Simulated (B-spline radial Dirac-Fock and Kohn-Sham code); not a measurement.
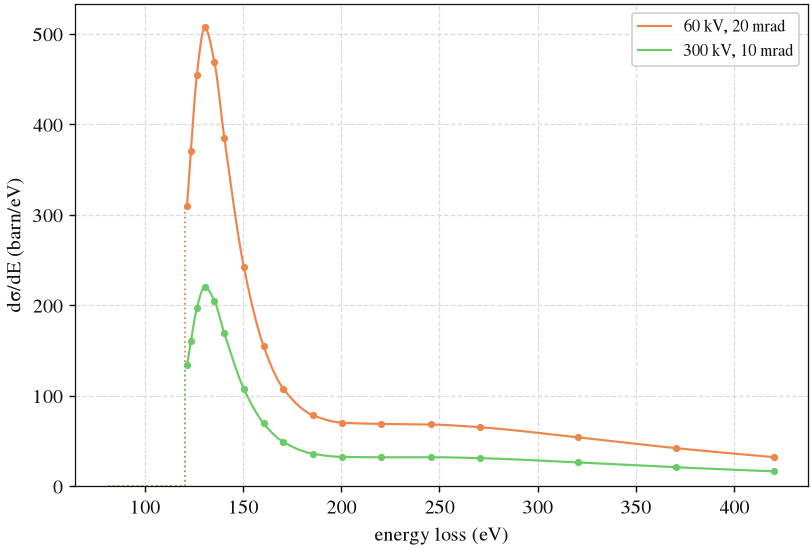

Energy-differential cross section of an inner-shell edge in electron energy loss, for the beam voltage and collection angle in the key. Species: neutral neodymium, N4 (4d3/2) edge at 120.5 eV. Method: the first Born approximation on oscillator strengths in a Dirac–Hartree–Slater potential with a Latter tail, continuum alone (no white lines or fine structure) (computed with a B-spline radial atomic code).

### What partial cross section goes with a 100 eV window at 60 kV, 20 mrad?

18900 barn.
